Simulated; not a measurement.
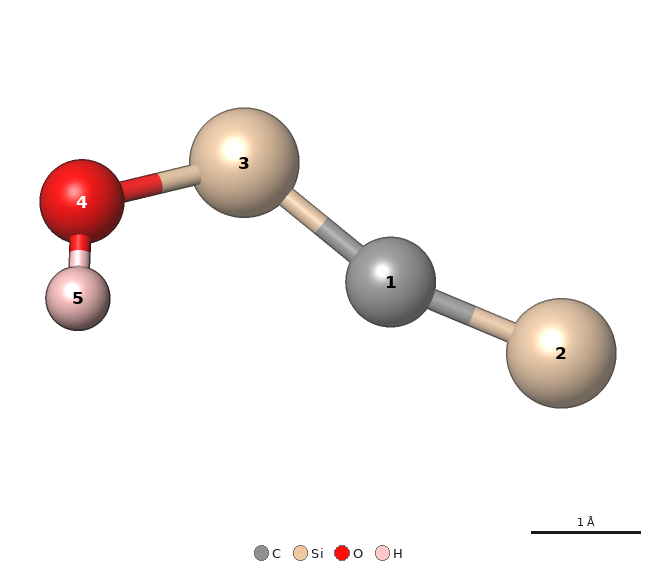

Orthographic view. Atoms fade into the background with distance from the viewer. Charge 0, doublet. The computed structure is the end point of a PBE-D4/def2-SVP optimisation. No frequency run is at hand to confirm it as a minimum.

Write a Z-matrix (Å, degrees) in the order of the atom numbers, with these reference atoms: 2 to 1; 3 to 1, 2; 4 to 3, 1, 2; 5 to 4, 3, 1.

```
C  
Si   1   1.705
Si   1   1.736   2   162.4
O    3   1.678   1   123.0   2  -171.0
H    4   0.979   3   113.4   1    -0.5
```

The calculation behind this (5 atoms in its input) needed 13 s of wall time on 2 threads of Intel Xeon 6975P-C. The host was shared with other jobs. The program was a development build.
